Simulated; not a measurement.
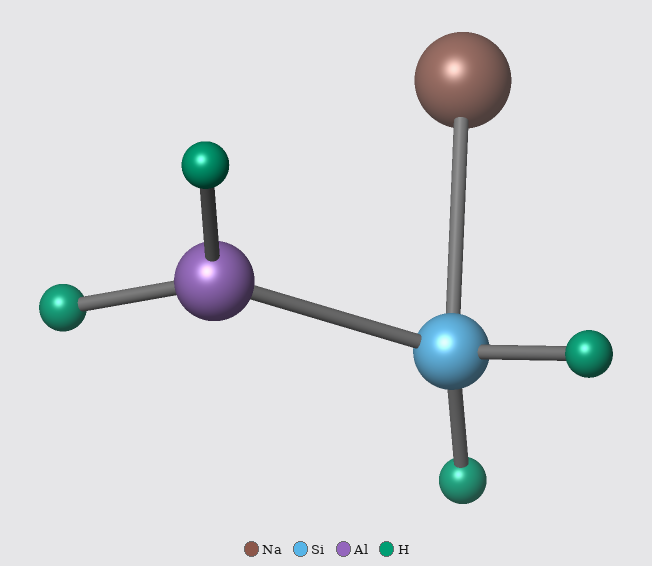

Computed geometry: PBE0-D4/def2-TZVP optimisation. No frequency run is at hand to confirm it as a minimum. Properties computed with RKS PBE0-D4/def2-TZVPP.

What is the LUMO energy (Kohn–Sham orbital)?

Answer. −1.71 eV.

Estimate the dispersion correction.

Answer. −11.4 kJ/mol.

What is the HOMO energy (Kohn–Sham orbital)?

Answer. −5.07 eV.

The PBE0-D4/def2-TZVPP run behind this (7 atoms in its input) took 2.8 s on 2 threads of Arm Neoverse V2. The host was shared, and the program was a development build.
